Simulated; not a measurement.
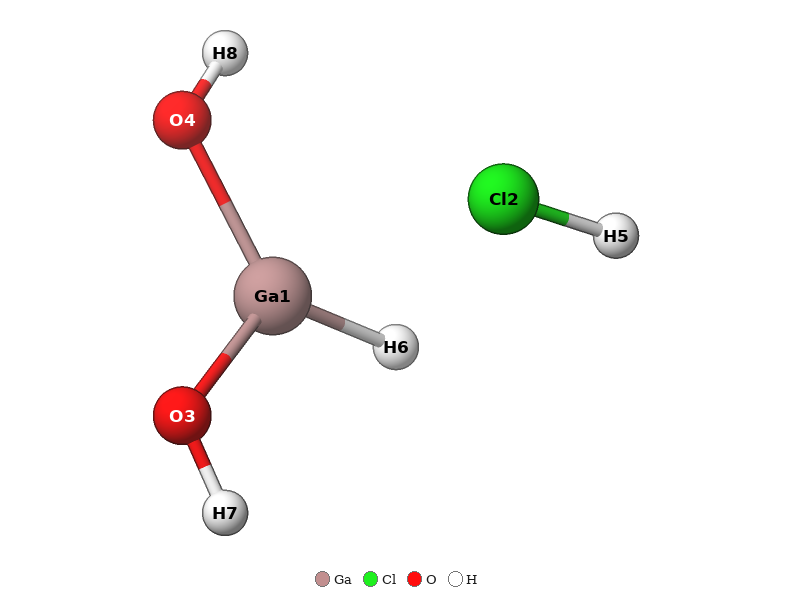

Numbered structure. Computed geometry: PBE0-D4/def2-TZVP optimisation.

What are the angles O3–Ga1–O4, O3–Ga1–H6, Ga1–O3–H7?

```json
{"angle": "O3–Ga1–O4", "degrees": "110.6"}
{"angle": "O3–Ga1–H6", "degrees": "124.3"}
{"angle": "Ga1–O3–H7", "degrees": "113.6"}
```

Time and hardware: the PBE0-D4/def2-TZVP run behind this (8 atoms in its input) needed 33 s of wall time on 4 threads of Arm Neoverse V1. The host was shared, and the program was a development build.
